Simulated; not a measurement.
# Al on the C site in C: how the atoms around it move

Al on the C site in C, a crystal with space group Fd3̄m: charge state +1, in a supercell of 128 atoms whose total spin moment was set to 2 μB. The atoms were relaxed with PBEsol.

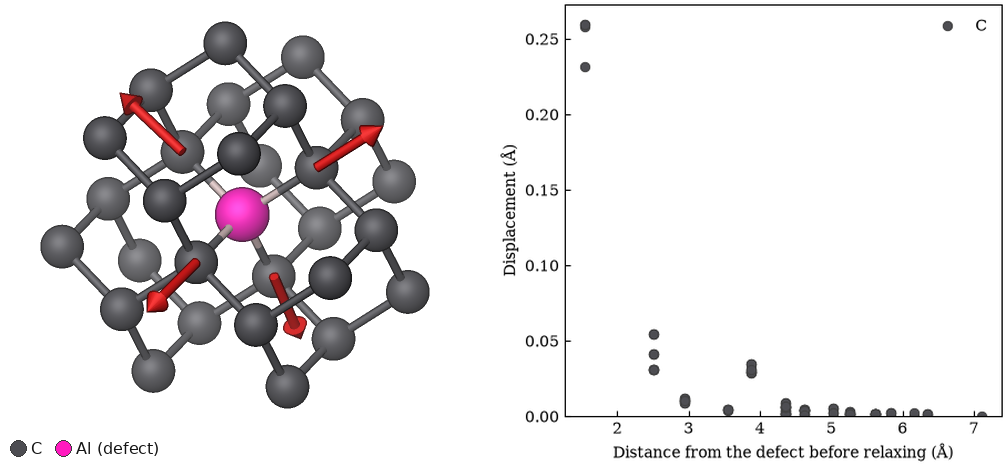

Left: the surroundings of the defect before relaxing, with arrows 6 times as long as the displacements. Right: how far each other atom moves.

The nearest neighbours of the Al atom are four C. Their distance from it grows from 1.54 to 1.79 Å on average. The largest displacement of another atom is 0.26 Å; beyond 5.0 Å, half the shortest distance between a defect and its periodic image, no atom moves by more than 0.01 Å.

Measured cost: 4.4 min on 4 threads of Arm Neoverse V1, shared host (relaxation of atoms, PBEsol, spin-polarised, AlC127, 128 atoms, charge +1, k-mesh 1×1×1, cutoff 420 eV).
